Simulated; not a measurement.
**Single-point calculation of AlGa$_{2}$P$_{3}$**

The run: single-point calculation of AlGa$_{2}$P$_{3}$ (Immm, 6 atoms in the cell). Method and program: DFT, r2SCAN+rVV10, plane waves, PAW, no spin polarisation.

The structure was built on a prototype by a generator; it need not be a known phase. The geometry comes from this level: r2scan-rvv10. Figures and captions count atoms from 1; the log counts them from 0 in places.

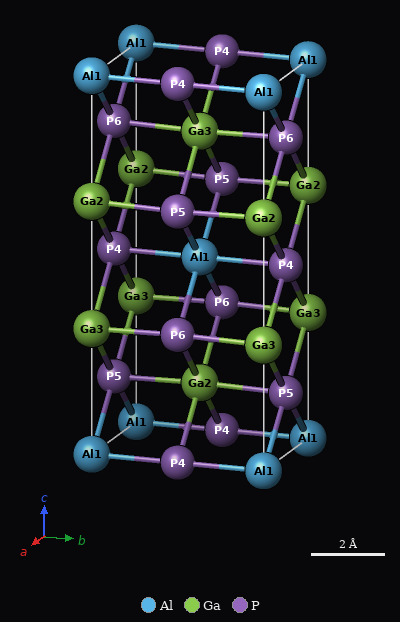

**Figure 1.** The structure as given in the input (ball-and-stick view of the cell 2 times as large as that of the calculation, set on its symmetry axes, seen slightly off an axis; atoms are numbered from 1 in the order of the input). An atom can appear more than once, as a periodic image. Near neighbours in the periodic cell (some may lie outside the picture): Al has 6 P at 2.52 Å; Ga has 6 P at 2.52 to 2.57 Å; P has 2 Al at 2.52 Å and 4 Ga at 2.52 to 2.57 Å.

### Key numbers

| quantity | value |
| --- | --- |
| outcome | converged |
| space group (tolerance 0.01 Å) | Immm (71) |
| electrons treated | 44 |
| free energy | −10395.1205 eV |
| Fermi energy | 9.136 eV |
| band gap | none (metallic) |
| pressure | 0.10 GPa |
| largest force (length of the vector) | 0.014 eV/Å |
| hardware | 2 threads of Arm Neoverse V2, 24 GiB of memory available, shared host |
| wall time | 39 s (CPU time 77 s) |
| peak memory | 1 GiB |

### Input
```yaml
crystal:
  lattice:
    - [-1.8027867271, 2.5240956893, 5.4258147154]
    - [1.8027867271, -2.5240956893, 5.4258147154]
    - [1.8027867271, 2.5240956893, -5.4258147154]
  atoms:
    - { symbol: Al, position: [0.0, 0.0, 0.0] }
    - { symbol: Ga, position: [0.6678870356, 0.6678870356, 0.0] }
    - { symbol: Ga, position: [0.3321129644, 0.3321129644, 0.0] }
    - { symbol: P, position: [0.5, 0.0, 0.5] }
    - { symbol: P, position: [0.1627728218, 0.6627728218, 0.5] }
    - { symbol: P, position: [0.8372271782, 0.3372271782, 0.5] }
kpoints:
  mp_grid: { grid: [10, 10, 10] }
  band_path:
    path:
      - [0.0, 0.0, 0.0]
      - [0.5, 0.5, -0.5]
      - [0.2775993462, 0.7224006538, -0.2775993462]
      - [-0.2775993462, 0.2775993462, 0.2775993462]
      - [0.3041030465, -0.3041030465, 0.3041030465]
      - [0.6958969535, 0.3041030465, -0.3041030465]
      - [0.0, 0.5, 0.0]
      - [0.25, 0.25, 0.25]
      - [0.5, 0.0, 0.0]
    npoints: 1
hamiltonian:
  xc: r2scan
  dispersion: rvv10
scf:
  occupations: { method: fermi_dirac, width: 0.03 }
  n_extra_bands: 5
output:
  forces: true
  stress: true
  eigenvalues: true
```

Run as:
```bash
dft run input.yaml --threads 2 --pin off --max-ram 2211MiB --backend cpu --events-out ev --progress --plain --runs-dir out
```

### The program's output
```
basis.fft_grid_basis auto: the FFT boxes are laid along the combinations [[1, 0, 1], [0, 1, 1], [0, 0, 1]] of the cell's own vectors, 5.048, 3.606 and 6.250 Å long. The dense box has 45×30×54 points. Along the cell's own vectors, as sized, it would have 54×54×54, 2.16 times as many. Of the 8 symmetry operations that the crystal satisfies within crystal.symmetry.tolerance (time reversal apart; of a slab, those that keep its plane) the dense box along the cell's own vectors carries 8, and the one as laid loses 6 of those. basis.fft_grid_basis: typed keeps the cell's own vectors: state it where this run's energies or levels are differenced outside the engine with another run's, or held beside a run that keeps those vectors.
scf.n_extra_bands = 5 over 22 filled bands (N_el = 44.0): the run solves 27 bands
Engine: dft, aarch64-unknown-linux-gnu
Pseudopotentials: kind: paw
Pseudopotential: Al, paw, valence charge 3, recommended cutoff 500 eV (meta_gga), Al.paw
Pseudopotential: Ga, paw, valence charge 13, recommended cutoff 500 eV (meta_gga), Ga.paw
Pseudopotential: P, paw, valence charge 5, recommended cutoff 500 eV (meta_gga), P.paw
Functional definition: r2SCAN+rVV10
  parameter k0 = 0.174
  parameter k1 = 0.065
  parameter a1 = 4.9479
  exchange = r2scan_x(k0 = k0, k1 = k1, a1 = a1)
  correlation = r2scan_c + rvv10(11.95, 0.0093)
Crystal: 6 atoms, lattice volume = 98.759 Å³
Basis set: ecut = 500 eV, 2521 PW (Γ), FFT grids on a1+a3, a2+a3, a3, exchange–correlation on 180×120×216 points (64 copies of the dense FFT grid, shifted against one another)
Bands: 27, of which v1, the nominal top of the filled ones, is band 22 counted from 1 (21 counted from 0)
Symmetry: 8 space group operations
Space group: Immm (ITA 71), of the structure as read, at distance tolerance 4.6e-5 Å
k-points: 171 of 1000
Non-local potential: Al, projectors of the file, l = 0: 2, l = 1: 2, l = 2: 1
Non-local potential: Ga, projectors of the file, l = 0: 2, l = 1: 2, l = 2: 3, l = 3: 1
Non-local potential: P, projectors of the file, l = 0: 2, l = 1: 2, l = 2: 2
PAW form: soft (Blöchl's): semilocal exchange-correlation on the pseudo side does not see the compensation charge
rVV10 density: all electrons in the spheres
PAW frozen core: Al, regenerated for the run's functional (the file was generated under x = pbe(κ = 0.804, μ = 0.2195149727645171), c = pbe(β = 0.06672455060314922))
PAW frozen core: Ga, regenerated for the run's functional (the file was generated under x = pbe(κ = 0.804, μ = 0.2195149727645171), c = pbe(β = 0.06672455060314922))
PAW frozen core: P, regenerated for the run's functional (the file was generated under x = pbe(κ = 0.804, μ = 0.2195149727645171), c = pbe(β = 0.06672455060314922))
PAW one-centre angular grid: Al, 302 points (default); XC on 160 Gauss nodes
PAW one-centre angular grid: Ga, 590 points (default); XC on 160 Gauss nodes
PAW one-centre angular grid: P, 302 points (default); XC on 160 Gauss nodes
Initial density: superposition of atomic densities (neutral atoms: chi_scale 0, normalization atom), corrected by the library's trained network
Initial wavefunctions: pseudopotential atomic-orbital guess
Functional: x = r2scan, c = r2scan + rvv10(b = 11.95, C = 0.0093); τ floored in thin density (d = 2e-4 eV/Å³)
SCF iter   1: F=—  HF=-10395.020975 eV  |F-HF|=—  |Δ(HF+E_count)|=         —  Δρ=6.83e-3  dr2=3.58e-2  dr2_τ=1.92e-2  ethr=1.77e-3  ⟨swp⟩=9.2  Hψ=25544  notcnv=0
preconditioner: auto → Kerker (q_TF=auto, 2.384 Å⁻¹)  [metal: Δε(μ)=0.015 eV  Ē_g=13.060 eV  σ=0.030 eV  W_gap=0.13  n_scr=20 (ndim 8)  ℏωp=24.8 eV  f_vac=0.000  D(μ)=2.86/eV (n_scr^D=18)]
SCF iter   2: F=—  HF=-10395.121914 eV  |F-HF|=—  |Δ(HF+E_count)|=   1.01e-1  Δρ=2.48e-3  dr2=6.11e-3  dr2_τ=2.50e-4  ethr=8.13e-5  ⟨swp⟩=2.9  Hψ=10987  notcnv=0  defer=74
SCF iter   3: F=—  HF=-10395.120929 eV  |F-HF|=—  |Δ(HF+E_count)|=   9.85e-4  Δρ=1.99e-3  dr2=3.59e-3  dr2_τ=5.86e-5  ethr=1.39e-5  ⟨swp⟩=2.0  Hψ=7320  notcnv=0  defer=74
SCF iter   4: F=—  HF=-10395.120523 eV  |F-HF|=—  |Δ(HF+E_count)|=   4.06e-4  Δρ=4.77e-4  dr2=3.18e-4  dr2_τ=6.25e-6  ethr=8.15e-6  ⟨swp⟩=2.3  Hψ=6176  notcnv=0  defer=74
SCF iter   5: F=—  HF=-10395.120457 eV  |F-HF|=—  |Δ(HF+E_count)|=   6.57e-5  Δρ=1.28e-4  dr2=2.67e-5  dr2_τ=4.20e-7  ethr=7.22e-7  ⟨swp⟩=2.4  Hψ=6401  notcnv=0  defer=74
SCF iter   6: F=—  HF=-10395.120456 eV  |F-HF|=—  |Δ(HF+E_count)|=   1.19e-6  Δρ=3.49e-5  dr2=1.61e-6  dr2_τ=2.24e-8  ethr=6.07e-8  ⟨swp⟩=2.0  Hψ=6171  notcnv=0  defer=74
SCF iter   7: F=-10395.120456 eV  HF=-10395.120456 eV  |F-HF|=4.51e-10  |Δ(HF+E_count)|=   1.13e-7  Δρ=7.08e-6  dr2=5.26e-8  dr2_τ=4.80e-10  ethr=2.27e-10  ⟨swp⟩=7.4  Hψ=24428  notcnv=0
SCF 1 converged in 7 iterations: F = -10395.120456 eV  dr2 = 5.26e-8
  greatest PAW one-centre occupation: 0.994 electrons in one spin orbital (limit 2), on the Ga atom at site 2 (counted from 0), in its partial waves of l = 2
NSCF: frozen V_eff on 9 k-points
SCF converged after 7 iterations
Free energy (F): -10395.120456 eV
Harris-Foulkes:  -10395.120456 eV  (|F-HF|=4.51e-10)
Internal energy: -10395.111142 eV  (E = F + TS)
E sigma→0 (E₀):  -10395.115799 eV
Entropy (-TS):   -0.009313 eV (-1.552 meV/atom)
Fermi energy:    9.136224 eV
--- Per-component energies (eV) ---
  E_band       = -33.055623
  E_kinetic    = 465.918947
  E_local      = -4376.695638  (includes V_loc(G=0)·N_el)
  E_nonlocal   = 964.192888
  E_hartree    = 2060.989897
  E_xc         = -333.443474
  E_vxc        = -346.126341  (∫ρ·V_xc dr)
  E_paw        = -6209.117032  (= ΣΔE_a)
  E_vpaw       = -878.546401  (= ΣTr[D̂ρ^β])
  E_aug_tail   = -0.000025  (compensation charges beyond the density's cutoff)
  E_vtau       = 16.224537  (kinetic-family band-sum trace: ∫τ·v_τ [+ j·A + Jᵃ·Aᵃ] dr)
  E_ewald      = -2965.317932
  E_core_change = -1.638774  (= ΣΔE_core)
  E_smearing   = -0.009313  (= −TS)
  E_closure    = -0.000000  (closes the sum)
  Σ components = -10395.120456   (vs F -10395.120456, Δ=0.00e0)
--- Forces (eV/Å), atoms counted from 1 ---
  atom   1  Al     0.00000000     0.00000000     0.00000000
  atom   2  Ga     0.00000000     0.00000000    -0.01437256
  atom   3  Ga     0.00000000     0.00000000     0.01437256
  atom   4  P      0.00000000     0.00000000     0.00000000
  atom   5  P      0.00000000     0.00000000     0.00174914
  atom   6  P      0.00000000     0.00000000    -0.00174914
  max |Σ_I F_I| component: 1.73e-18 eV/Å
--- Stress (GPa, compression-positive) ---
       -0.020783       0.000000       0.000000
        0.000000       0.529528       0.000000
        0.000000       0.000000      -0.202011
  P = ⅓ Tr σ = 0.1022 GPa (1.022 kbar)
--- Band table (eV; the first three rows and the last of 171) ---
  k-point 0: bands = ["-6.2757", "-6.1710", "-6.1280", "-6.1221", "-6.0867", "-6.0855", "-6.0722", "-6.0653", "-6.0487", "-6.0233", "-4.8676", "-1.0436", "-0.9660", "2.4302", "2.6993", "3.9682", "3.9723", "7.3637", "7.4888", "9.1034", "9.2262", "9.2725", "9.8499", "9.9299", "12.2547", "15.2521", "15.9167"]
  k-point 1: bands = ["-6.2662", "-6.1824", "-6.1274", "-6.1249", "-6.0832", "-6.0825", "-6.0707", "-6.0694", "-6.0455", "-6.0254", "-4.7063", "-1.0287", "-0.9632", "2.1780", "2.4989", "4.5378", "4.6195", "6.4266", "6.5675", "7.9577", "9.1289", "9.1770", "10.9077", "11.1111", "13.0194", "14.2268", "14.6911"]
  k-point 2: bands = ["-6.2419", "-6.2082", "-6.1310", "-6.1296", "-6.0826", "-6.0744", "-6.0684", "-6.0652", "-6.0439", "-6.0304", "-4.2282", "-1.0055", "-0.9828", "2.0316", "2.4493", "4.8058", "4.9431", "5.8227", "6.1343", "6.2210", "9.0635", "9.0750", "11.2653", "11.8837", "13.4602", "13.8264", "13.8494"]
  k-point 170: bands = ["-6.3032", "-6.1503", "-6.1433", "-6.1057", "-6.1056", "-6.0843", "-6.0638", "-6.0629", "-6.0342", "-6.0249", "-3.7197", "-3.6777", "-0.6926", "2.8188", "4.9334", "5.1162", "6.1784", "6.2286", "6.6165", "6.7933", "7.1226", "9.3339", "9.8190", "12.2570", "13.4753", "13.6112", "13.6171"]
```

### File bands.tsv
```
# k_distance	band_0	band_1	band_2	band_3	band_4	band_5	band_6	band_7	band_8	band_9	band_10	band_11	band_12	band_13	band_14	band_15	band_16	band_17	band_18	band_19	band_20	band_21	band_22	band_23	band_24	band_25	band_26
# fermi_ev = 9.136224
# lock_threshold_ev = 1e-6
# [0, 0, 0] at k_distance = 0.000000
# [0.5, 0.5, -0.5] at k_distance = 0.579008
# [0.2775993462, 0.7224006538, -0.2775993462] at k_distance = 1.354133
# [-0.2775993462, 0.2775993462, 0.2775993462] at k_distance = 1.964266
# [0.3041030465, -0.3041030465, 0.3041030465] at k_distance = 3.192726
# [0.6958969535, 0.3041030465, -0.3041030465] at k_distance = 3.831321
# [0, 0.5, 0] at k_distance = 4.870936
# [0.25, 0.25, 0.25] at k_distance = 5.493256
# [0.5, 0, 0] at k_distance = 6.364572
# levels_relative_to = fermi_ev
# free_energy_ev = -10395.120456
# largest_residual_norms_ev = 1.578e-3 2.049e-4 1.285e-3 3.235e-4 1.854e-3 1.630e-3 1.551e-3 2.174e-3 1.810e-3 1.741e-3 1.108e-3 1.012e-3 7.908e-4 1.420e-3 1.270e-3 1.002e-3 1.189e-3 1.450e-3 1.382e-3 9.605e-4 1.251e-3 1.629e-3 1.259e-3 1.515e-3 1.283e-3 1.412e-3 2.685e-3
0.000000	-15.411907	-15.307189	-15.264255	-15.258292	-15.222963	-15.221747	-15.208460	-15.201544	-15.184885	-15.159574	-14.003784	-10.179807	-10.102268	-6.705987	-6.436941	-5.167999	-5.163915	-1.772507	-1.647471	-0.032777	0.090016	0.136243	0.713712	0.793647	3.118484	6.115873	6.780472
0.579008	-15.439460	-15.286542	-15.279545	-15.241929	-15.241786	-15.220521	-15.199986	-15.199088	-15.170400	-15.161077	-12.855918	-12.813903	-9.828865	-6.317389	-4.202838	-4.019986	-2.957804	-2.907599	-2.519751	-2.342942	-2.013590	0.197723	0.682797	3.120790	4.339032	4.474977	4.480895
1.354133	-15.438780	-15.377887	-15.300739	-15.245958	-15.230224	-15.225498	-15.190797	-15.171993	-15.163348	-15.162207	-11.002998	-10.950508	-10.803694	-6.266175	-5.350859	-5.125192	-4.309704	-3.230308	-3.065270	-2.902119	-2.879634	-1.366955	-0.868704	-0.636160	1.897623	3.738767	3.818262
1.964266	-15.438779	-15.377887	-15.300739	-15.245958	-15.230224	-15.225498	-15.190797	-15.171993	-15.163348	-15.162207	-11.002998	-10.950508	-10.803694	-6.266175	-5.350859	-5.125192	-4.309704	-3.230308	-3.065270	-2.902119	-2.879634	-1.366955	-0.868704	-0.636160	1.897623	3.738767	3.818262
3.192726	-15.367010	-15.291057	-15.278310	-15.253534	-15.240945	-15.211993	-15.207798	-15.181769	-15.176821	-15.172298	-12.116433	-12.092600	-11.971747	-6.695704	-6.237747	-3.904187	-2.200592	-2.150942	-0.526847	-0.395699	-0.195677	-0.123317	0.235030	3.678844	3.688131	3.983572	3.996489
3.831321	-15.367010	-15.291057	-15.278310	-15.253534	-15.240945	-15.211993	-15.207798	-15.181769	-15.176821	-15.172298	-12.116433	-12.092600	-11.971747	-6.695704	-6.237747	-3.904187	-2.200592	-2.150942	-0.526847	-0.395699	-0.195677	-0.123317	0.235030	3.678844	3.688131	3.983572	3.996489
4.870936	-15.432850	-15.394710	-15.277640	-15.259842	-15.229273	-15.228232	-15.186038	-15.169621	-15.164311	-15.164070	-11.232060	-11.173398	-9.974915	-6.329457	-5.714663	-5.570738	-3.719020	-3.546098	-2.945084	-2.794303	-2.572764	-2.338360	-2.172454	1.836804	2.206613	3.217349	5.194983
5.493256	-15.396702	-15.326502	-15.287538	-15.273019	-15.215577	-15.215516	-15.196981	-15.185864	-15.175997	-15.159907	-10.814046	-10.784481	-9.727585	-8.045344	-7.611510	-5.619317	-5.006859	-5.004225	-1.912876	-1.840510	-1.227687	-0.968384	2.597800	2.897260	3.158446	3.787202	3.920299
6.364572	-15.337967	-15.310757	-15.276538	-15.256402	-15.234763	-15.225141	-15.190728	-15.189304	-15.176801	-15.176764	-12.389459	-12.348218	-11.065868	-8.150657	-4.924783	-4.677126	-1.462275	-1.407233	-1.393937	-0.988877	-0.085771	0.080347	1.576875	1.834316	3.277352	3.350308	3.774610
```
